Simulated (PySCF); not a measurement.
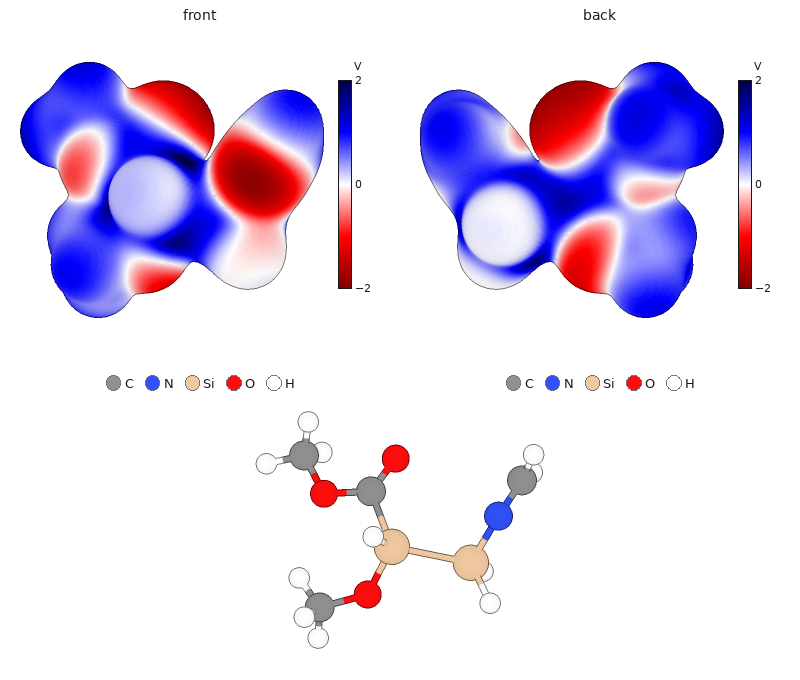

Figure. C4H11NO3Si2. The electrostatic potential painted on the density surface at 0.004 e/bohr³, seen from the front and from behind; the colour scale runs from red (negative) to blue (positive). The bare structure is drawn below in the same view.

Geometry: GFN2-xTB.

Level of theory: PySCF 2.14.0, PBE0/pcSseg-1, SCF density, gas phase, non-relativistic.

```
atom    x (Å)    y (Å)    z (Å)
   C   3.2533   2.2779  -0.0912
   N   3.0526   1.1190   0.3257
  Si   2.4624  -0.3435  -0.3450
  Si   0.4650  -0.5961   0.7525
   O   0.0240  -2.0596   0.2096
   C  -1.1406  -2.8062   0.4261
   C  -0.8163   0.7307   0.1765
   O  -0.5685   1.8219  -0.2789
   O  -2.0754   0.2742   0.3083
   C  -3.1249   1.1428  -0.1056
   H   3.1196   2.5977  -1.1269
   H   3.5873   3.0462   0.6022
   H   3.5126  -1.2764   0.0795
   H   2.3780  -0.4379  -1.8178
   H   0.3498  -0.5138   2.2214
   H  -1.1407  -3.2176   1.4373
   H  -1.1557  -3.6229  -0.2962
   H  -2.0269  -2.1837   0.2965
   H  -4.0550   0.6052   0.0596
   H  -3.0075   1.3965  -1.1608
   H  -3.1021   2.0626   0.4816
```

> Where is the surface potential most negative and most positive?

The most negative region (about −1.8 V) lies over N2, the most positive (about +1.8 V) over Si4. N2 is a likely acceptor of a hydrogen bond.

> How polar is the molecule by this calculation?

Its dipole moment is 2.39 D.

Run time: the PBE0/pcSseg-1 NMR shielding run behind this (21 atoms in its input) took 81 s of wall time on one thread of Arm Neoverse V2, with a peak memory of 1.1 GiB. The host was shared with other jobs, which can slow a run.
